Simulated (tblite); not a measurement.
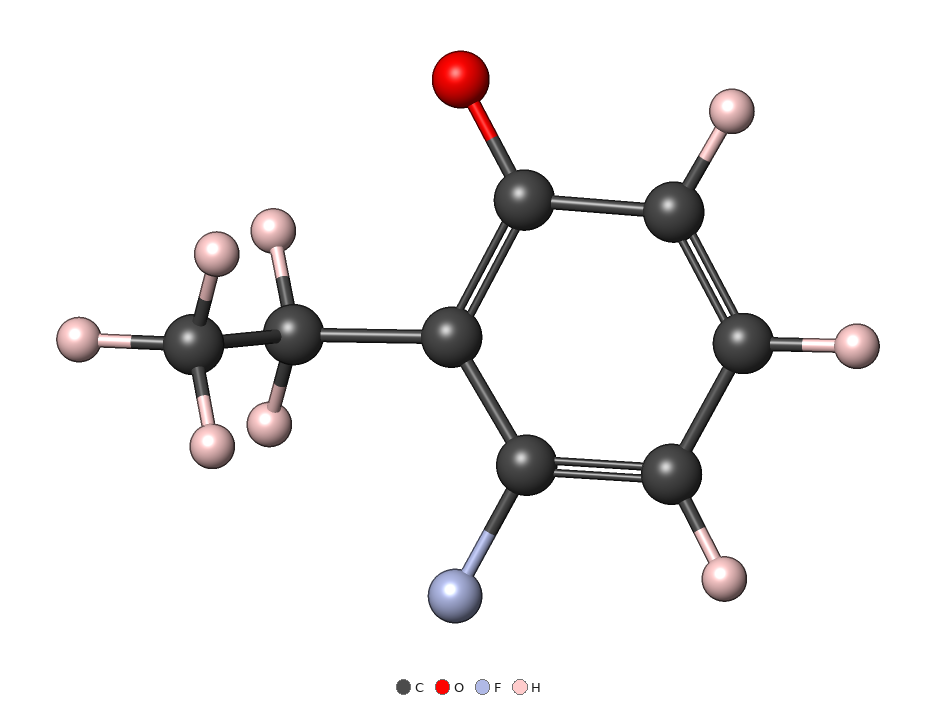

Source: calculation with tblite.

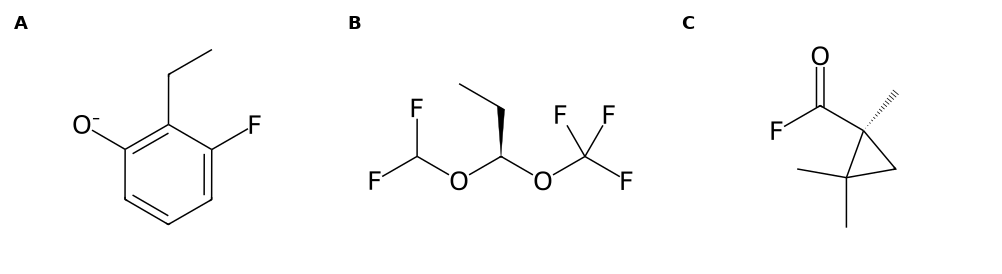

> The first picture shows one of the molecules drawn in the second. Which?

A, `CCc1c([O-])cccc1F`.
